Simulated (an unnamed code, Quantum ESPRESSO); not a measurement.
# Complex bands of CsBr, caesium chloride type, lattice constant set to 4.443 Å, part 3 of 3

Aim: how fast states decay in the gap of CsBr, caesium chloride type, lattice constant set to 4.443 Å.

Quantum ESPRESSO 7.5; plane-wave DFT, LDA, GBRV ultrasoft pseudopotentials; cross-check by the unnamed code with PAW datasets.

So far. Step 2 (SCF with pw.x): The run needed 7 iterations to bring the estimated error under 1e-09 Ry.

The structure was built from a prototype and need not be the compound's stable phase.

**4. Complex band structure, with epsproj = 0.01**

Level of this step: complex band structure by pwcond; plane-wave DFT, LDA, GBRV ultrasoft pseudopotentials (Quantum ESPRESSO).

How much does a setting matter? One run is repeated with a change.

Contents of cbs.w.in:

```
&inputcond
  outdir = './out'
  prefixl = 'scf'
  band_file = 'cbs.w'
  ikind = 0
  ewind = 4.0
  epsproj = 0.01
  nz1 = 7
  energy0 = 7.44
  denergy = -0.24
/
4
  0.00000000 0.00000000 1.00000000
  0.50000000 0.00000000 1.00000000
  0.50000000 0.50000000 1.00000000
  0.25000000 0.00000000 1.00000000
40
```

On the command line:

```
$ OMP_NUM_THREADS=1 mpirun -n 2 pwcond.x -in cbs.w.in > cbs.w.out
```

Numbers of over 12 decimals in the logs are rounded to 6 here.

Log:

```text
[banner, memory and clock lines left out]
Program PWCOND v.7.5 starts
[citation notice left out]

[...]
./out/scf.save/

     IMPORTANT: XC functional enforced from input :
     Exchange-correlation= PZ
                           (   1   1   0   0   0   0   0)
     Any further DFT definition will be discarded
     Please, verify this is what you really want

     Check: negative core charge=   -0.000001
     Reading collected, re-writing distributed wavefunctions

===== INPUT FILE containing the left lead =====

     GEOMETRY:

     lattice parameter (alat)  =       8.3961  a.u.
     the volume                =     591.8689 (a.u.)^3
     the cross section         =      70.4937 (a.u.)^2
     l of the unit cell        =       1.0000 (alat)
     number of atoms/cell      =            2
     number of atomic types    =            2

     crystal axes: (cart. coord. in units of alat)
               a(1) = (  1.0000  0.0000  0.0000 )
               a(2) = (  0.0000  1.0000  0.0000 )
               a(3) = (  0.0000  0.0000  1.0000 )

   Cartesian axes

     site n.     atom                  positions (alat units)
          1        Cs     tau(  1)=(  0.0000  0.0000  1.0000  )
          2        Br     tau(  2)=(  0.5000  0.5000  0.5000  )

     nr1s                      =           36
     nr2s                      =           36
     nr3s                      =           36
     nr1sx                     =           36
     nr2sx                     =           36
     nr3sx                     =           36
     nr1                       =           40
     nr2                       =           40
     nr3                       =           40
     nr1x                      =           40
     nr2x                      =           40
     nr3x                      =           40

 _______________________________
  Radii of nonlocal spheres:

     type       ibeta     ang. mom.          radius (alat units)
       Cs         1         0                    0.2759
       Cs         2         0                    0.2759
       Cs         3         1                    0.2759
       Cs         4         1                    0.2759
       Cs         5         2                    0.2759
       Cs         6         2                    0.2759
       Br         1         0                    0.2396
       Br         2         0                    0.2396
       Br         3         1                    0.2396
       Br         4         1                    0.2396
       Br         5         2                    0.2396
       Br         6         2                    0.2396
----- General information -----

----- Complex band structure calculation -----

     nrx                       =           36
     nry                       =           36
     nz1                       =            7

     energy0               =         7.4E+00
     denergy               =        -2.4E-01
     nenergy               =         40
     ecut2d                =         4.0E+01
     ewind                 =         4.0E+00
     epsproj               =         1.0E-02

     number of k_|| points=    4
                       cryst. coord.
        k(    1) = (   0.0000000   0.0000000), wk =   0.2500000
        k(    2) = (   0.5000000   0.0000000), wk =   0.2500000
        k(    3) = (   0.5000000   0.5000000), wk =   0.2500000
        k(    4) = (   0.2500000   0.0000000), wk =   0.2500000
----- Information about left lead -----

     nocros                   =           18
     noins                    =           18
     norb                     =           54
     norbf                    =           54
     nrz                      =           36

      iorb      type   ibeta   ang. mom.   m       position (alat)
        1        1       1        0        1   taunew(   1)=(  0.0000  0.0000  0.0000)
        2        1       2        0        1   taunew(   2)=(  0.0000  0.0000  0.0000)
[...]
54        1       6        2        5   taunew(  54)=(  0.0000  0.0000  1.0000)
    k slab    z(k)  z(k+1)     crossing(iorb=1,norb)
    1   0.0000 0.0278 0.0278   111111111111111111000000000000000000000000000000000000
    2   0.0278 0.0556 0.0278   111111111111111111000000000000000000000000000000000000
[...]
36   0.9722 1.0000 0.0278   000000000000000000000000000000000000111111111111111111
 ngper, shell number =          221          32
 ngper, n2d =          221          61
---  E-Ef =    7.4400000  k =    0.0000000   0.0000000
---  ie =          1  ik =          1
 Nchannels of the left tip =            0
 Right moving states:
   k1(2pi/a)   k2(2pi/a)   E-Ef (eV)
 Left moving states:
   k1(2pi/a)   k2(2pi/a)   E-Ef (eV)

---  E-Ef =    7.2000000  k =    0.0000000   0.0000000
---  ie =          2  ik =          1
 Nchannels of the left tip =            0
 Right moving states:
   k1(2pi/a)   k2(2pi/a)   E-Ef (eV)
 Left moving states:
   k1(2pi/a)   k2(2pi/a)   E-Ef (eV)
[... further energies and points left out ...]
---  E-Ef =   -1.6800000  k =    0.2500000   0.0000000
---  ie =         39  ik =          4
 Nchannels of the left tip =            0
 Right moving states:
   k1(2pi/a)   k2(2pi/a)   E-Ef (eV)
 Left moving states:
   k1(2pi/a)   k2(2pi/a)   E-Ef (eV)

---  E-Ef =   -1.9200000  k =    0.2500000   0.0000000
---  ie =         40  ik =          4
 Nchannels of the left tip =            0
 Right moving states:
   k1(2pi/a)   k2(2pi/a)   E-Ef (eV)
 Left moving states:
   k1(2pi/a)   k2(2pi/a)   E-Ef (eV)

[...]
```

The changed values were drawn from a wide range, not chosen for quality; the comparison shows what they did here together.

Beside the run it was changed from:

| quantity | this run | unchanged run | difference |
| --- | --- | --- | --- |
| peak of the smallest κ at the zone centre (Å⁻¹) | 0.294 | 0.295 | -0.0010 |
| peak of the smallest κ at (1/2, 0) (Å⁻¹) | 0.508 | 0.508 | 0 |
| peak of the smallest κ at (1/2, 1/2) (Å⁻¹) | 0.356 | 0.356 | 0 |

The physical values in this table move by up to 0.34 %.

**5. The same in the unnamed code**

As a check, the same structure is run in the unnamed code.

Level of this step: plane-wave DFT, LDA, unnamed-code PAW (unnamed code).

Contents of input.yaml:

```yaml
crystal:
  lattice:
    - [4.443, 0.0, 0.0]
    - [0.0, 4.443, 0.0]
    - [0.0, 0.0, 4.443]
  atoms:
    - { symbol: Cs, position: [0.0, 0.0, 0.0] }
    - { symbol: Br, position: [0.5, 0.5, 0.5] }
kpoints:
  mp_grid: { grid: [6, 6, 6] }
hamiltonian:
  xc: lda
scf:
  occupations: { method: fixed }
  convergence: { dr2_threshold: 1.0e-09 }
output:
  transmission:
    leads: [[0, 0]]
    kpoints: [[0, 0], [0.5, 0], [0.5, 0.5], [0.25, 0]]
    e_range: [-1.92, 7.44]
    de: 0.24
```

On the command line:

```
$ dft run input.yaml --threads 2 --pin off --max-ram 4096MiB --backend cpu --events-out ev --progress --plain --runs-dir out
```

Log:

```text
Engine: dft, x86_64-unknown-linux-gnu
Pseudopotentials: kind: paw
Pseudopotential: Cs, paw, valence charge 9, recommended cutoff 420 eV (normal), Cs.paw
Pseudopotential: Br, paw, valence charge 7, recommended cutoff 420 eV (normal), Br.paw
Functional definition: SPW92
  exchange = slater_x
  correlation = pw_c
Crystal: 2 atoms, lattice volume = 87.706 Å³
Basis set: ecut = 420 eV, 1743 PW (Γ)
Bands: 12, of which v1, the nominal top of the filled ones, is band 8 counted from 1 (7 counted from 0)
Symmetry: 48 space group operations
Space group: Pm-3m (ITA 221), of the structure as read, at distance tolerance 4.4e-5 Å
k-points: 20 of 216
Non-local potential: Cs, projectors of the file, l = 0: 3, l = 1: 2, l = 2: 2, l = 3: 2
Non-local potential: Br, projectors of the file, l = 0: 2, l = 1: 2, l = 2: 2
PAW form: soft (Blöchl's): semilocal exchange-correlation on the pseudo side does not see the compensation charge
PAW frozen core: Cs, regenerated for the run's functional, and the local potential with it (the file was generated under x = pbe(κ = 0.804, μ = 0.219515), c = pbe(β = 0.066725))
PAW frozen core: Br, regenerated for the run's functional, and the local potential with it (the file was generated under x = pbe(κ = 0.804, μ = 0.219515), c = pbe(β = 0.066725))
PAW one-centre angular grid: Cs, 194 points (default); XC on 64 Gauss nodes
PAW one-centre angular grid: Br, 110 points (default); XC on 64 Gauss nodes
Initial density: superposition of atomic densities (neutral atoms: chi_scale 0, normalization atom), corrected by the library's trained network
Initial wavefunctions: pseudopotential atomic-orbital guess
Functional: x = slater, c = lda
SCF iter   1: F=—  HF=-8202.217195 eV  |F-HF|=—  |Δ(HF+E_count)|=         —  Δρ=3.57e-3  dr2=9.29e-3  ethr=1.77e-3  ⟨swp⟩=6.3  Hψ=1378  notcnv=0  defer=35
preconditioner: auto → Resta (q_TF=auto, 2.055 Å⁻¹)  ε∞=2.7  [insulator: Δε(μ)=3.685 eV  Ē_g=11.294 eV  n_scr=18 (ndim 8)  ℏωp=14.8 eV  f_vac=0.000  ε∞_Penn≈2.7]
SCF iter   2: F=—  HF=-8202.215808 eV  |F-HF|=—  |Δ(HF+E_count)|=   1.39e-3  Δρ=1.99e-3  dr2=2.87e-3  ethr=5.80e-5  ⟨swp⟩=2.1  Hψ=477  notcnv=0  defer=36
SCF iter   3: F=—  HF=-8202.215367 eV  |F-HF|=—  |Δ(HF+E_count)|=   4.41e-4  Δρ=1.73e-4  dr2=2.71e-5  ethr=1.80e-5  ⟨swp⟩=2.9  Hψ=392  notcnv=0  defer=36
SCF iter   4: F=—  HF=-8202.215374 eV  |F-HF|=—  |Δ(HF+E_count)|=   7.36e-6  Δρ=4.07e-5  dr2=1.94e-6  ethr=1.70e-7  ⟨swp⟩=2.7  Hψ=408  notcnv=0  defer=21
SCF iter   5: F=—  HF=-8202.215373 eV  |F-HF|=—  |Δ(HF+E_count)|=   1.63e-6  Δρ=1.11e-5  dr2=1.21e-7  ethr=1.21e-8  ⟨swp⟩=2.5  Hψ=390  notcnv=0  defer=3
SCF iter   6: F=—  HF=-8202.215373 eV  |F-HF|=—  |Δ(HF+E_count)|=   2.54e-8  Δρ=2.13e-6  dr2=6.68e-9  ethr=7.59e-10  ⟨swp⟩=2.0  Hψ=380  notcnv=0  defer=3
SCF iter   7: F=-8202.215373 eV  HF=-8202.215373 eV  |F-HF|=3.82e-11  |Δ(HF+E_count)|=   1.72e-9  Δρ=5.47e-7  dr2=4.06e-10  ethr=6.25e-12  ⟨swp⟩=5.5  Hψ=1108  notcnv=0
SCF 1 converged in 7 iterations: F = -8202.215373 eV  dr2 = 4.06e-10
  greatest PAW one-centre occupation: 0.928 electrons in one spin orbital (limit 2), on the Cs atom at site 0 (counted from 0), in its partial waves of l = 0
transmission: 7 of 28 steps passed
transmission: 14 of 28 steps passed
transmission: 21 of 28 steps passed
transmission: 28 of 28 steps passed
SCF converged after 7 iterations
Free energy (F): -8202.215373 eV
Harris-Foulkes:  -8202.215373 eV  (|F-HF|=3.82e-11)
Internal energy: -8202.215373 eV  (E = F + TS)
E sigma→0 (E₀):  -8202.215373 eV
Fermi energy:    1.967854 eV
--- Per-component energies (eV) ---
  E_band       = -75.852995
  E_kinetic    = 275.760173
  E_local      = -457.942927  (includes V_loc(G=0)·N_el)
  E_nonlocal   = 104.061340
  E_hartree    = 134.650386
  E_xc         = -434.225850
  E_vxc        = -231.746817  (∫ρ·V_xc dr)
  E_paw        = -7063.540809  (= ΣΔE_a)
  E_vpaw       = -35.285583  (= ΣTr[D̂ρ^β])
  E_aug_tail   = -0.000002  (compensation charges beyond the density's cutoff)
  E_ewald      = -761.454751
  E_core_change = 0.477068  (= ΣΔE_core)
  E_smearing   = -0.000000  (= −TS)
  E_closure    = 0.000000  (closes the sum)
  Σ components = -8202.215373   (vs F -8202.215373, Δ=0.00e0)
--- Band table (eV; the first three rows and the last of 20) ---
  k-point 0: bands = [... 4 lower, -4.5470, 1.9368, 1.9368, 1.9368, 5.7069, 6.7348, 6.7348, 10.6802]
  k-point 1: bands = [... 4 lower, -4.5287, 1.5727, 1.9032, 1.9032, 6.3092, 6.8947, 7.2526, 10.5011]
  k-point 2: bands = [... 4 lower, -4.4914, 1.0098, 1.8335, 1.8335, 7.3156, 7.5761, 8.3755, 10.3251]
  k-point 19: bands = [... 4 lower, -4.8724, 0.9688, 0.9688, 0.9688, 9.6536, 9.6536, 9.6536, 10.3187]
--- Transmission ---
  basis      : 177 plane waves across, 7 finite elements along
  points     : 4, as listed
  energies   : 40 from -1.920000 to 7.440000 eV about the Fermi level, 0.240000 eV apart; the leads are filled to 1.869541 eV, and channels, transmission and decay are at 1.920000 eV
  crystal 0  : Cs1Br1, at the sites [0, 0], period 4.4430 Å: whole cells are its period
    offset         : up to 0.0000 Å between an atom of the period and one for which it stands
    channels       : 0.000000e0 a spin
    conductance    : none, the energies end too early or step too widely for 300 K: set another output.transmission.e_range or a lower de, or, where they end at an eighth of basis.ecutwfc, a higher one
    slowest decay  : 0.2925 /Å at (0.0000, 0.0000)
```

It took 24 s on 2 threads; peak memory 0.52 GiB; 32 s of CPU time.

Numbers from this step:

```
free energy                                      : -8202.2154 eV
gap by band count                                : 3.739 eV
symmetry operations                              : 48
slowest decay at the grid energy nearest mid-gap : 0.2925 Å⁻¹
peak of the smallest κ at the zone centre        : 0.2947 Å⁻¹
peak of the smallest κ at (1/2, 0)               : 0.5084 Å⁻¹
peak of the smallest κ at (1/2, 1/2)             : 0.3555 Å⁻¹
peak of the smallest κ at (1/4, 0)               : 0.4245 Å⁻¹
valence top, on the run's zero                   : 1.968 eV
```

K across = (0, 0) in the cell's reciprocal vectors; values within 0.0025 1/Å of each other count once, columns are sorted by size at each energy, a dash where no further value was kept. Im kz of the slowest decaying states against energy, zero at the highest filled level of the SCF mesh:

| energy (eV) | decay 1 (Å⁻¹) | decay 2 (Å⁻¹) | decay 3 (Å⁻¹) |
| --- | --- | --- | --- |
| -0.96 | 0.612 | 0.677 | 1.28 |
| 0.00 | 0.0615 | 0.211 | 0.579 |
| 0.96 | 0.272 | 0.533 | 0.899 |
| 1.92 | 0.293 | 0.473 | 0.910 |
| 2.88 | 0.237 | 0.397 | 0.760 |
| 4.08 | 0.252 | 0.470 | 0.825 |
| 5.04 | 0.759 | 1.08 | 1.11 |
| 6.00 | 0.177 | 0.672 | 0.965 |
| 6.96 | 0.0891 | 0.214 | 0.556 |

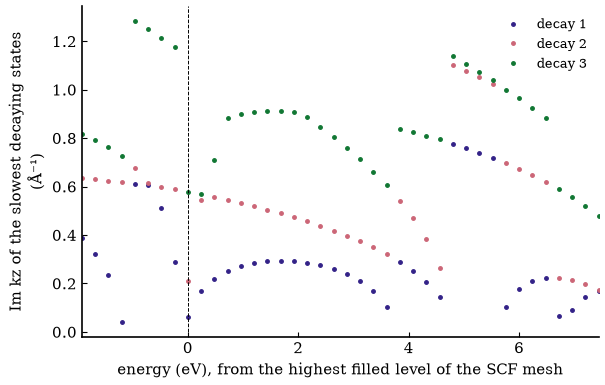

Im kz of the slowest decaying states against energy.

K across = (0, 0) in the cell's reciprocal vectors. Table of Re kz of states that move upwards by energy, zero at the highest filled level of the SCF mesh:

| energy (eV) | channel 1 (Å⁻¹) | channel 2 (Å⁻¹) | channel 3 (Å⁻¹) |
| --- | --- | --- | --- |
| -1.92 | - | - | - |
| -1.44 | - | - | - |
| -0.72 | -0.363 | - | - |
| -0.24 | -0.170 | - | - |
| 0.00 | - | - | - |
| 0.24 | - | - | - |
| 0.72 | - | - | - |
| 1.44 | - | - | - |
| 1.92 | - | - | - |
| 2.40 | - | - | - |
| 3.12 | - | - | - |
| 3.60 | - | - | - |
| 4.08 | 0.173 | - | - |
| 4.80 | 0.0576 | 0.106 | 0.327 |
| 5.28 | 0.235 | 0.413 | 0.438 |
| 5.76 | 0.339 | 0.499 | - |
| 6.24 | 0.435 | 0.595 | - |
| 6.96 | - | - | - |
| 7.44 | - | - | - |

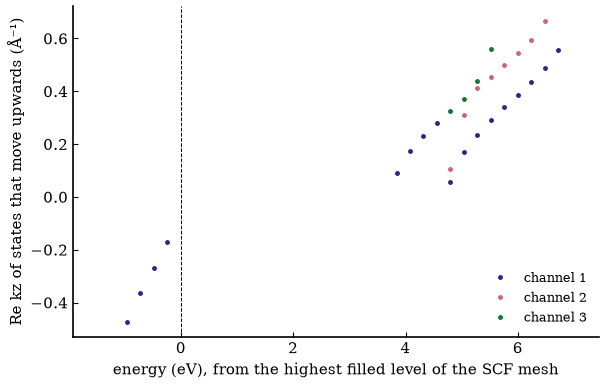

Re kz of states that move upwards against energy.

K across = (1/2, 0) in the cell's reciprocal vectors; values within 0.0025 1/Å of each other count once, columns are sorted by size at each energy, a dash where no further value was kept. Table of Im kz of the slowest decaying states by energy, zero at the highest filled level of the SCF mesh:

| energy (eV) | decay 1 (Å⁻¹) | decay 2 (Å⁻¹) | decay 3 (Å⁻¹) |
| --- | --- | --- | --- |
| -0.96 | 0.488 | 0.716 | 0.747 |
| 0.00 | 0.00853 | 0.243 | 0.377 |
| 0.96 | 0.458 | 0.506 | 0.633 |
| 1.92 | 0.504 | 0.526 | 0.616 |
| 2.88 | 0.487 | 0.506 | 0.537 |
| 4.08 | 0.351 | 0.419 | 0.473 |
| 5.04 | 0.152 | 0.285 | 0.422 |
| 6.00 | 0.129 | 0.343 | 0.399 |
| 6.96 | 0.0125 | 0.103 | 0.180 |

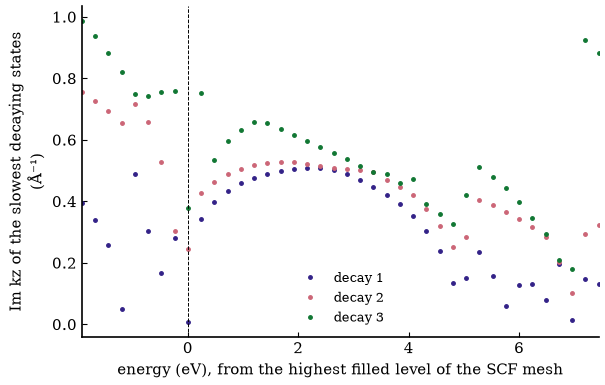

Im kz of the slowest decaying states against energy.

K across = (1/2, 1/2) in the cell's reciprocal vectors; values within 0.0025 1/Å of each other count once, columns are sorted by size at each energy, a dash where no further value was kept. Table of Im kz of the slowest decaying states by energy, zero at the highest filled level of the SCF mesh:

| energy (eV) | decay 1 (Å⁻¹) | decay 2 (Å⁻¹) | decay 3 (Å⁻¹) |
| --- | --- | --- | --- |
| -1.92 | 0.450 | 0.534 | 0.619 |
| -1.44 | 0.321 | 0.405 | 0.612 |
| -0.72 | 0.597 | 1.41 | - |
| -0.24 | 0.350 | 0.583 | 1.36 |
| 0.00 | 0.0044 | 0.434 | 0.574 |
| 0.24 | 0.181 | 0.493 | 0.565 |
| 0.72 | 0.281 | 0.545 | 0.575 |
| 1.44 | 0.340 | 0.508 | 0.656 |
| 1.92 | 0.354 | 0.479 | 0.697 |
| 2.40 | 0.355 | 0.445 | 0.739 |
| 3.12 | 0.336 | 0.383 | 0.841 |
| 3.60 | 0.311 | 0.332 | 0.810 |
| 4.08 | 0.268 | 0.272 | 0.774 |
| 4.80 | 0.0967 | 0.170 | 0.709 |
| 5.28 | 0.657 | 1.34 | 1.49 |
| 5.76 | 0.594 | 1.29 | 1.29 |
| 6.24 | 0.513 | 1.23 | 1.24 |
| 6.96 | 0.0275 | 0.394 | 1.13 |
| 7.44 | 0.470 | 1.07 | 1.10 |

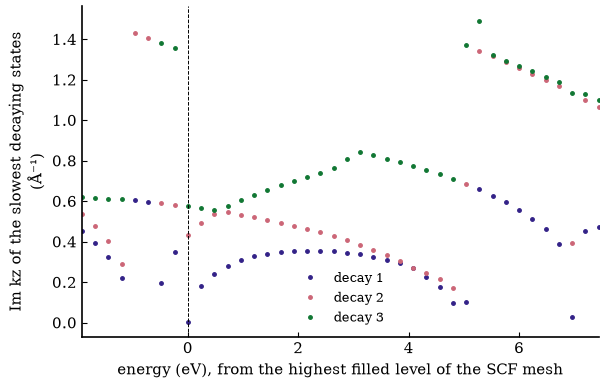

Im kz of the slowest decaying states against energy.

K across = (1/4, 0) in the cell's reciprocal vectors; values within 0.0025 1/Å of each other count once, columns are sorted by size at each energy, a dash where no further value was kept. The Im kz of the slowest decaying states by energy, zero at the highest filled level of the SCF mesh:

| energy (eV) | decay 1 (Å⁻¹) | decay 2 (Å⁻¹) | decay 3 (Å⁻¹) |
| --- | --- | --- | --- |
| -1.92 | 0.545 | 0.668 | 0.922 |
| -1.44 | 0.475 | 0.498 | 0.701 |
| -0.72 | 0.168 | 0.635 | 0.813 |
| -0.24 | 0.503 | 0.669 | 0.684 |
| 0.00 | 0.160 | 0.585 | 0.610 |
| 0.24 | 0.268 | 0.633 | 0.740 |
| 0.72 | 0.359 | 0.688 | 0.719 |
| 1.44 | 0.412 | 0.630 | 0.714 |
| 1.92 | 0.424 | 0.582 | 0.710 |
| 2.40 | 0.423 | 0.537 | 0.694 |
| 3.12 | 0.401 | 0.466 | 0.654 |
| 3.60 | 0.372 | 0.413 | 0.616 |
| 4.08 | 0.326 | 0.349 | 0.568 |
| 4.80 | 0.168 | 0.200 | 0.465 |
| 5.28 | 0.353 | 0.471 | 0.599 |
| 5.76 | 0.139 | 0.162 | 0.379 |
| 6.24 | 0.263 | 0.382 | 0.466 |
| 6.96 | 0.280 | 0.310 | 0.342 |
| 7.44 | 0.0739 | 0.156 | 0.285 |

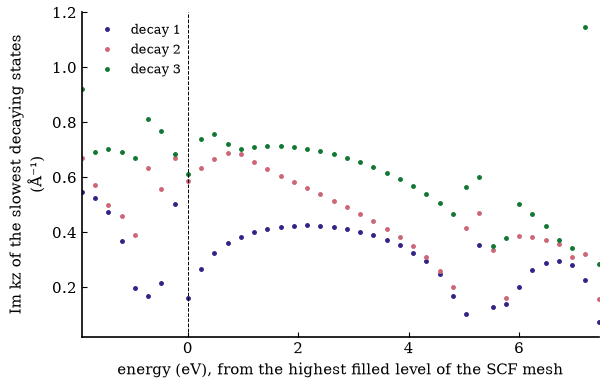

Im kz of the slowest decaying states, plotted against energy.

**6. A check by hand**

T falls as exp(−2κd). With κ = 0.293 1/Å, 10 Å of barrier pass exp(−2 × 0.293 × 10) = 0.0028 of that channel, interfaces aside.

**7. What came out**

```
gap on the SCF mesh                                                  : 3.74 eV
smallest κ at mid-gap among the four k points, at the zone centre    : 0.293 Å⁻¹
peak of the smallest κ in the stop band at the zone centre           : 0.295 Å⁻¹
peak of the smallest κ in the stop band at (1/2, 0)                  : 0.508 Å⁻¹
peak of the smallest κ in the stop band at (1/2, 1/2)                : 0.356 Å⁻¹
peak of the smallest κ in the stop band at (1/4, 0)                  : 0.424 Å⁻¹
energy of the peak at the zone centre, over the highest filled level : 1.68 eV
peak at the zone centre by unnamed                                   : 0.295 Å⁻¹
```

**Reading.** With a gap of 3.74 eV on the mesh, the smallest κ at mid-gap among the four k points, at the zone centre is 0.293 Å⁻¹ (LDA, GBRV ultrasoft). For a barrier with the Fermi level at mid-gap the slowest state found, at the zone centre, loses a factor of ten in probability every 3.9 Å or so. Stop bands away from the zone centre are mostly wider than the gap, so their peaks can lie above the conduction bottom. At the zone centre pwcond's peak is 0.295 and the unnamed code's 0.295 1/Å, 0 % apart. A semilocal gap is too small, often by a third to a half and by more in narrow-gap crystals, so real barriers decay faster. Spin-orbit coupling is left out; depending on the atoms that carry the levels of interest, it can split and shift them by tens to hundreds of meV.

[Logs are printed without paths, hosts, clocks, repeated set-up lines and the standing remarks that a program may print on its own settings, such as how far it seeks lower states.]

[Hosts, paths, dates, database ids (printed as entryN), source tags and the programs' standing remarks are cut or masked in the printed files.]

[Maps of the electrostatic potential energy from the unnamed code leave out the sawtooth potential of an applied field or a dipole correction, so their vacuum need not be flat; planar profiles and work functions include it.]
